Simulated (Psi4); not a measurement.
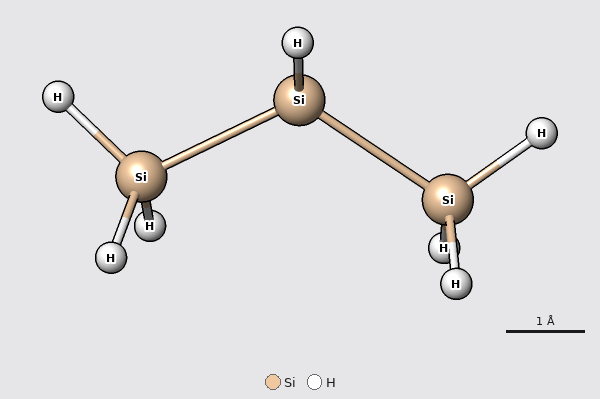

The structure as given in the input (ball-and-stick view, seen at a tilt).

Single-point calculation of Si3H7

- system: Si3H7, multiplicity 2
- method: HF/def2-TZVP, UHF (Psi4 1.11)

The geometry comes from this level: PBE0-D4/def2-TZVP.

## Input (job.py)
```python
import psi4

psi4.set_memory(1600000000)
psi4.set_num_threads(1)
psi4.core.set_output_file('run.log', False)

molecule = psi4.geometry("""
0 2
Si    -1.326900     0.854900    -1.209200
Si     0.719400    -0.131600    -0.719600
Si     1.000400    -1.003300     1.416100
H     -2.411900    -0.065200    -0.777100
H     -1.443700     1.089800    -2.673000
H     -1.505500     2.157900    -0.508900
H      1.885800     0.672200    -1.184600
H     -0.178100    -1.849500     1.741300
H      1.115000     0.064100     2.449300
H      2.228500    -1.840300     1.468800
symmetry c1
""")

psi4.set_options(dict(basis='def2-TZVP', reference='uhf', puream=True, scf_type='direct', ints_tolerance=1e-10, maxiter=100))

E, wfn = psi4.energy("hf", return_wfn=True)
print(f'hf energy: {E:.10f} Eh')
for k, v in sorted(psi4.core.scalar_variables().items()):
    print(f'{k:45s} {v:18.10f}')
```

Hardware: 1 thread of Intel Xeon @ 2.90GHz (Ice Lake), 12 GiB of memory available, shared host.

Launch command:
```bash
python job.py
```

## Output
```
=> Loading Basis Set <=

    Name: DEF2-TZVP
    Role: ORBITAL
    Keyword: BASIS

         ---------------------------------------------------------
                                   SCF
                              UHF Reference
                        1 Threads,   1525 MiB Core
         ---------------------------------------------------------

  ==> Geometry <==

    Molecular point group: c1
    Full point group: C1

    Geometry (in Angstrom), charge = 0, multiplicity = 2:

       Center              X                  Y                   Z               Mass
    ------------   -----------------  -----------------  -----------------  -----------------
         SI          -1.444279176046     0.938459939944    -1.057264518499    27.976926534650
         SI           0.602020823954    -0.048040060056    -0.567664518499    27.976926534650
         SI           0.883020823954    -0.919740060056     1.568035481501    27.976926534650
         H           -2.529279176046     0.018359939944    -0.625164518499     1.007825032230
         H           -1.561079176046     1.173359939944    -2.521064518499     1.007825032230
         H           -1.622879176046     2.241459939944    -0.356964518499     1.007825032230
         H            1.768420823954     0.755759939944    -1.032664518499     1.007825032230
         H           -0.295479176046    -1.765940060056     1.893235481501     1.007825032230
         H            0.997620823954     0.147659939944     2.601235481501     1.007825032230
         H            2.111120823954    -1.756740060056     1.620735481501     1.007825032230

  Running in c1 symmetry.

  Rotational constants: A =      0.37632  B =      0.06377  C =      0.05700 [cm^-1]
  Rotational constants: A =  11281.66737  B =   1911.88882  C =   1708.87432 [MHz]
  Nuclear repulsion =  181.672879634674331

  Charge       = 0
  Multiplicity = 2
  Electrons    = 49
  Nalpha       = 25
  Nbeta        = 24

  ==> Algorithm <==

  SCF Algorithm Type is DIRECT.
  DIIS enabled.
  MOM disabled.
  Fractional occupation disabled.
  Guess Type is SAD.
  Energy threshold   = 1.00e-06
  Density threshold  = 1.00e-06
  Integral threshold = 1.00e-10

  ==> Primary Basis <==

  Basis Set: DEF2-TZVP
    Blend: DEF2-TZVP
    Number of shells: 67
    Number of basis functions: 153
    Number of Cartesian functions: 168
    Spherical Harmonics?: true
    Max angular momentum: 3

   => Loading Basis Set <=

    Name: (DEF2-TZVP AUX)
    Role: JKFIT
    Keyword: DF_BASIS_SCF

  Starting with a DF guess...

  ==> Integral Setup <==

  DFHelper Memory: AOs need 0.090 GiB; user supplied 1.118 GiB.
  SCF_SUBTYPE=INCORE selected. In-core MEM_DF algorithm will be used.
  Using in-core AOs.

  ==> MemDFJK: Density-Fitted J/K Matrices <==

    J tasked:                   Yes
    K tasked:                   Yes
    wK tasked:                   No
    Memory [MiB]:              1144
    Algorithm:                 Core
    Schwarz Cutoff:           1E-10
    Mask sparsity (%):       6.6983
    Fitting Condition:        1E-10

   => Auxiliary Basis Set <=

  Basis Set: (DEF2-TZVP AUX)
    Blend: DEF2-UNIVERSAL-JKFIT
    Number of shells: 156
    Number of basis functions: 510
    Number of Cartesian functions: 605
    Spherical Harmonics?: true
    Max angular momentum: 4

  Minimum eigenvalue in the overlap matrix is 1.5475122201E-03.
  Reciprocal condition number of the overlap matrix is 2.9747649307E-04.
    Using symmetric orthogonalization.

  ==> Pre-Iterations <==

  SCF Guess: Superposition of Atomic Densities via on-the-fly atomic UHF (no occupation information).

   -------------------------
    Irrep   Nso     Nmo
   -------------------------
     A        153     153
   -------------------------
    Total     153     153
   -------------------------

  ==> Iterations <==

                           Total Energy        Delta E     RMS |[F,P]|

   @DF-UHF iter SAD:  -870.02762032250496   -8.70028e+02   0.00000e+00
   @DF-UHF iter   1:  -870.77937219293131   -7.51752e-01   1.94557e-03 DIIS/ADIIS
   @DF-UHF iter   2:  -870.84771590039668   -6.83437e-02   6.34018e-04 DIIS/ADIIS
   @DF-UHF iter   3:  -870.85688616945527   -9.17027e-03   2.26003e-04 DIIS/ADIIS
   @DF-UHF iter   4:  -870.85953194562251   -2.64578e-03   4.74848e-05 DIIS
   @DF-UHF iter   5:  -870.85966348819761   -1.31543e-04   1.95965e-05 DIIS
   @DF-UHF iter   6:  -870.85969036514552   -2.68769e-05   7.07823e-06 DIIS
   @DF-UHF iter   7:  -870.85969372848592   -3.36334e-06   2.40259e-06 DIIS
   @DF-UHF iter   8:  -870.85969409751601   -3.69030e-07   9.50463e-07 DIIS

  DF guess converged.

  ==> DirectJK: Integral-Direct J/K Matrices <==

    J tasked:                  Yes
    K tasked:                  Yes
    wK tasked:                  No
    Integrals threads:           1
    Screening Type:           CSAM
    Screening Cutoff:        1E-10
    Incremental Fock:           No

   @UHF iter   9:  -870.85971664610020   -8.70860e+02   2.05123e-06 DIIS
   @UHF iter  10:  -870.85971669538515   -4.92849e-08   3.64312e-07 DIIS
  Energy and wave function converged.

  ==> Post-Iterations <==

   @Spin Contamination Metric:   1.260568330E-02
   @S^2 Expected:                7.500000000E-01
   @S^2 Observed:                7.626056833E-01
   @S   Expected:                5.000000000E-01
   @S   Observed:                5.000000000E-01

    Orbital Energies [Eh]
    ---------------------

    Alpha Occupied:

       1A    -68.774817     2A    -68.774811     3A    -68.774494
       4A     -6.127728     5A     -6.125645     6A     -6.125636
       7A     -4.240984     8A     -4.231916     9A     -4.231829
      10A     -4.231764    11A     -4.231757    12A     -4.231452
      13A     -4.231415    14A     -4.230568    15A     -4.230416
      16A     -0.772795    17A     -0.718564    18A     -0.642800
      19A     -0.500693    20A     -0.495349    21A     -0.488823
      22A     -0.485930    23A     -0.446314    24A     -0.394616
      25A     -0.316795

    Alpha Virtual:

      26A      0.103902    27A      0.113903    28A      0.116266
      29A      0.130179    30A      0.135306    31A      0.153269
      32A      0.171647    33A      0.187106    34A      0.201384
      35A      0.234034    36A      0.237486    37A      0.248490
      38A      0.256725    39A      0.274076    40A      0.278294
      41A      0.288715    42A      0.312426    43A      0.328769
      44A      0.331983    45A      0.341134    46A      0.349301
      47A      0.430163    48A      0.433750    49A      0.443678
      50A      0.448275    51A      0.448652    52A      0.472049
      53A      0.475618    54A      0.510340    55A      0.512314
      56A      0.548573    57A      0.549026    58A      0.564774
      59A      0.613903    60A      0.636556    61A      0.644873
      62A      0.672863    63A      0.725276    64A      0.751977
      65A      0.771035    66A      0.773724    67A      0.824122
      68A      0.882716    69A      1.070048    70A      1.087828
      71A      1.096529    72A      1.103063    73A      1.106671
      74A      1.117434    75A      1.133250    76A      1.152707
      77A      1.204300    78A      1.226342    79A      1.227016
      80A      1.239564    81A      1.253993    82A      1.267665
      83A      1.274190    84A      1.275113    85A      1.289362
      86A      1.293666    87A      1.299747    88A      1.324231
      89A      1.326486    90A      1.348389    91A      1.361481
      92A      1.371625    93A      1.388183    94A      1.407501
      95A      1.419114    96A      1.434362    97A      1.446597
      98A      1.462011    99A      1.518720   100A      1.555388
     101A      1.563603   102A      1.599205   103A      1.606711
     104A      1.606828   105A      1.623603   106A      1.788094
     107A      1.796112   108A      1.821003   109A      1.876966
     110A      1.912170   111A      1.912476   112A      1.986116
     113A      2.132703   114A      2.136077   115A      2.141272
     116A      2.149802   117A      2.156062   118A      2.177701
     119A      2.205713   120A      2.216675   121A      2.248234
     122A      2.259631   123A      2.283205   124A      2.288239
     125A      2.291463   126A      2.309075   127A      2.310880
     128A      2.569082   129A      2.608824   130A      2.640246
     131A      2.661929   132A      2.670783   133A      2.681933
     134A      2.691878   135A      2.899894   136A      2.976796
     137A      3.072018   138A      3.128854   139A      3.155126
     140A      3.175875   141A      3.177368   142A      6.649467
     143A      6.748203   144A      6.756085   145A      6.763399
     146A      6.783313   147A      6.816730   148A      6.826475
     149A      6.940729   150A      6.998098   151A     10.715957
     152A     11.188153   153A     11.218170

    Beta Occupied:

       1A    -68.775057     2A    -68.775051     3A    -68.768343
       4A     -6.125947     5A     -6.125942     6A     -6.119763
       7A     -4.232300     8A     -4.232273     9A     -4.231902
      10A     -4.231896    11A     -4.231830    12A     -4.231825
      13A     -4.226428    14A     -4.226325    15A     -4.217431
      16A     -0.751489    17A     -0.717454    18A     -0.612679
      19A     -0.497135    20A     -0.486439    21A     -0.486199
      22A     -0.481996    23A     -0.438274    24A     -0.387998

    Beta Virtual:

      25A      0.028313    26A      0.109806    27A      0.119492
      28A      0.123594    29A      0.145839    30A      0.158420
      31A      0.161057    32A      0.172531    33A      0.192990
      34A      0.202915    35A      0.244116    36A      0.252084
      37A      0.257827    38A      0.267269    39A      0.280469
      40A      0.289009    41A      0.289556    42A      0.339401
      43A      0.342256    44A      0.353033    45A      0.355637
      46A      0.376872    47A      0.435880    48A      0.436524
      49A      0.448534    50A      0.449686    51A      0.452380
      52A      0.476098    53A      0.481333    54A      0.513971
      55A      0.529359    56A      0.554726    57A      0.564088
      58A      0.579707    59A      0.621484    60A      0.650703
      61A      0.650986    62A      0.684691    63A      0.729633
      64A      0.757828    65A      0.773460    66A      0.788137
      67A      0.827484    68A      0.888745    69A      1.077901
      70A      1.097251    71A      1.104371    72A      1.107032
      73A      1.114231    74A      1.121126    75A      1.148316
      76A      1.158400    77A      1.211012    78A      1.231567
      79A      1.234578    80A      1.244091    81A      1.262849
      82A      1.271245    83A      1.278184    84A      1.280521
      85A      1.296353    86A      1.297992    87A      1.303010
      88A      1.328509    89A      1.329356    90A      1.350864
      91A      1.366055    92A      1.384644    93A      1.396276
      94A      1.415915    95A      1.429744    96A      1.452933
      97A      1.463027    98A      1.472566    99A      1.527793
     100A      1.560191   101A      1.568473   102A      1.599894
     103A      1.608026   104A      1.608424   105A      1.626605
     106A      1.791809   107A      1.804533   108A      1.833893
     109A      1.880843   110A      1.918057   111A      1.921584
     112A      1.989880   113A      2.133346   114A      2.138814
     115A      2.141963   116A      2.153311   117A      2.157372
     118A      2.180930   119A      2.207035   120A      2.218580
     121A      2.250151   122A      2.261420   123A      2.283977
     124A      2.289332   125A      2.293250   126A      2.311271
     127A      2.311757   128A      2.570343   129A      2.610283
     130A      2.640313   131A      2.663335   132A      2.673314
     133A      2.683623   134A      2.692046   135A      2.900912
     136A      2.978256   137A      3.071948   138A      3.130637
     139A      3.155332   140A      3.177151   141A      3.177382
     142A      6.668151   143A      6.748078   144A      6.755955
     145A      6.764935   146A      6.783819   147A      6.819674
     148A      6.827434   149A      6.941499   150A      7.000958
     151A     10.724705   152A     11.189373   153A     11.218112

    Final Occupation by Irrep:
              A
    DOCC [    24 ]
    SOCC [     1 ]
    NA   [    25 ]
    NB   [    24 ]

  @UHF Final Energy:  -870.85971669538515

   => Energetics <=

    Nuclear Repulsion Energy =            181.6728796346743309
    One-Electron Energy =               -1569.3952089383501516
    Two-Electron Energy =                 516.8626126082907604
    Total Energy =                       -870.8597166953851456

  UHF NO Occupations:
  HONO-2 :   23  A 1.9991887
  HONO-1 :   24  A 1.9952570
  HONO-0 :   25  A 1.0000000
  LUNO+0 :   26  A 0.0047430
  LUNO+1 :   27  A 0.0008113
  LUNO+2 :   28  A 0.0004548
  LUNO+3 :   29  A 0.0002008

Computation Completed

Properties will be evaluated at   0.000000,   0.000000,   0.000000 [a0]

Properties computed using the SCF density matrix

 Multipole Moments:

 ------------------------------------------------------------------------------------
     Multipole            Electronic (a.u.)      Nuclear  (a.u.)        Total (a.u.)
 ------------------------------------------------------------------------------------

 L = 1.  Multiply by 2.5417464519 to convert [e a0] to [Debye]
 Dipole X            :          1.0827118           -1.0599089            0.0228029
 Dipole Y            :         -0.7525589            0.7623855            0.0098267
 Dipole Z            :         -1.4927956            1.4793505           -0.0134451
 Magnitude           :                                                    0.0282366

 ------------------------------------------------------------------------------------

	total time  =         12 seconds =       0.20 minutes
```

## Standard output
```
hf energy: -870.8597166954 Eh
CURRENT ENERGY                                   -870.8597166954
CURRENT REFERENCE ENERGY                         -870.8597166954
DD SOLVATION ENERGY                                 0.0000000000
HF KINETIC ENERGY                                 870.9449726416
HF POTENTIAL ENERGY                             -1741.8046893370
HF TOTAL ENERGY                                  -870.8597166954
HF VIRIAL RATIO                                     1.9999021110
NUCLEAR REPULSION ENERGY                          181.6728796347
ONE-ELECTRON ENERGY                             -1569.3952089384
PCM POLARIZATION ENERGY                             0.0000000000
PE ENERGY                                           0.0000000000
SCF ITERATION ENERGY                             -870.8597166954
SCF ITERATIONS                                     10.0000000000
SCF TOTAL ENERGY                                 -870.8597166954
TWO-ELECTRON ENERGY                               516.8626126083
```

## Summary

| quantity | value |
| --- | --- |
| outcome | converged |
| total energy | −870.859717 hartree |
| basis functions | 153 |
| ⟨S²⟩ | 0.763 |
| dipole moment | 0.07 D |
| wall time | 14 s |
| peak memory | 0.3 GiB |
